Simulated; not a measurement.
# States layer by layer in C/Al(111)

The density of states of C/Al(111), projected onto the atoms of each layer (PBE, 6 × 6 k-points in the plane). Symbols along the top name the layers, the dashed line is the Fermi level. The brightest or darkest 1 % of values share one colour.

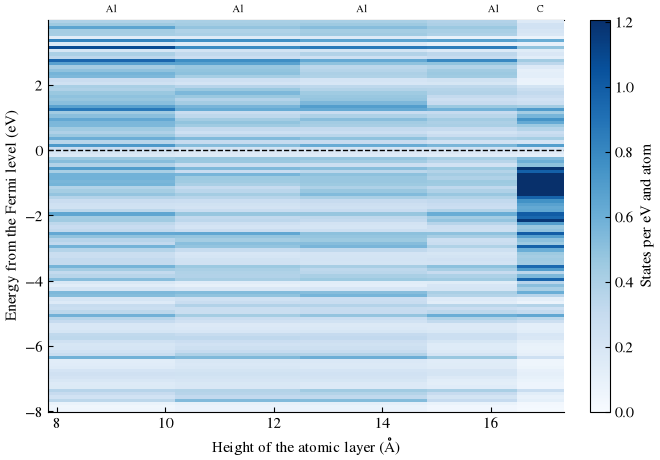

Within 1 eV of the Fermi level the C layer at 16.9 Å (one atom a cell, where full layers have four) has the most states, 0.62 per eV and atom, and the Al layer at 16.1 Å the fewest, 0.34. There is one C atom to 28.4 Å² of surface. C sits on the upper face alone, in fcc hollows; whether it would rather sit elsewhere isn't told here. The lower face is bare.

Values given without a source come from calculations.

Run time: 25 s on 2 threads of Intel Xeon 6975P-C (Granite Rapids), shared host (relaxation of atoms and DOS, PBE, Al16C, 17 atoms, k-mesh 6×6×1, cutoff 420 eV).
